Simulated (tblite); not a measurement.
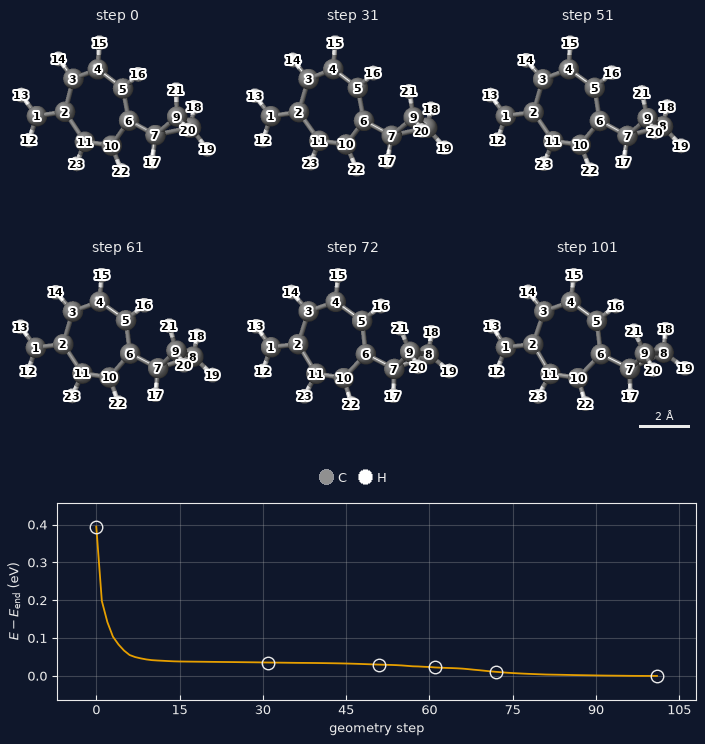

Frames of a relaxation of C₁₁H₁₂, marked on the history of the run. The picture is a ball-and-stick view, seen at a tilt.

Method: GFN2-xTB geometry optimisation, gas phase in tblite 0.8.0. 

Describe the path.

Over 101 geometry steps the energy falls by 0.395 eV. H21 moves most after the best rigid fit: 0.67 Å. Largest moves by element: H 0.67 Å, C 0.32 Å. Among the contacts that change: C7–H17 1.126 → 1.084 Å, C7–C9 1.470 → 1.509 Å, C6–C10 1.482 → 1.445 Å, C9–H20 1.116 → 1.080 Å. Among the angles between lasting bonds that change: C7–C9–H21 125.6° → 118.0°, H18–C8–H19 119.9° → 113.6°, C8–C9–H20 112.8° → 118.6°. Groups turn about C6–C7 by about 30°. Cost: 0.55 s on 2 threads of AMD EPYC 9B45 (shared host). From step 0 to 31: H19 moves most (0.12 Å), energy −0.359 eV. From step 31 to 51: H16 moves most (0.23 Å), energy −0.006 eV. From step 51 to 61: H16 moves most (0.17 Å), energy −0.007 eV. From step 61 to 72: H atoms move most (0.20 Å), energy −0.012 eV. From step 72 to 101: H atoms move most (0.15 Å), energy −0.011 eV.

```json
{"step": "0", "E − E(0), eV": "0.0000"}
{"step": "1", "E − E(0), eV": "-0.1965"}
{"step": "2", "E − E(0), eV": "-0.2524"}
{"step": "3", "E − E(0), eV": "-0.2909"}
{"step": "4", "E − E(0), eV": "-0.3116"}
{"step": "5", "E − E(0), eV": "-0.3276"}
{"step": "6", "E − E(0), eV": "-0.3394"}
{"step": "7", "E − E(0), eV": "-0.3448"}
{"step": "8", "E − E(0), eV": "-0.3483"}
{"step": "9", "E − E(0), eV": "-0.3511"}
{"step": "10", "E − E(0), eV": "-0.3530"}
{"step": "15", "E − E(0), eV": "-0.3565"}
{"step": "20", "E − E(0), eV": "-0.3574"}
{"step": "24", "E − E(0), eV": "-0.3580"}
{"step": "29", "E − E(0), eV": "-0.3588"}
{"step": "34", "E − E(0), eV": "-0.3598"}
{"step": "39", "E − E(0), eV": "-0.3605"}
{"step": "44", "E − E(0), eV": "-0.3616"}
{"step": "48", "E − E(0), eV": "-0.3632"}
{"step": "53", "E − E(0), eV": "-0.3656"}
{"step": "58", "E − E(0), eV": "-0.3696"}
{"step": "63", "E − E(0), eV": "-0.3735"}
{"step": "67", "E − E(0), eV": "-0.3768"}
{"step": "72", "E − E(0), eV": "-0.3839"}
{"step": "77", "E − E(0), eV": "-0.3887"}
{"step": "82", "E − E(0), eV": "-0.3913"}
{"step": "87", "E − E(0), eV": "-0.3927"}
{"step": "91", "E − E(0), eV": "-0.3936"}
{"step": "96", "E − E(0), eV": "-0.3945"}
{"step": "101", "E − E(0), eV": "-0.3948"}
```
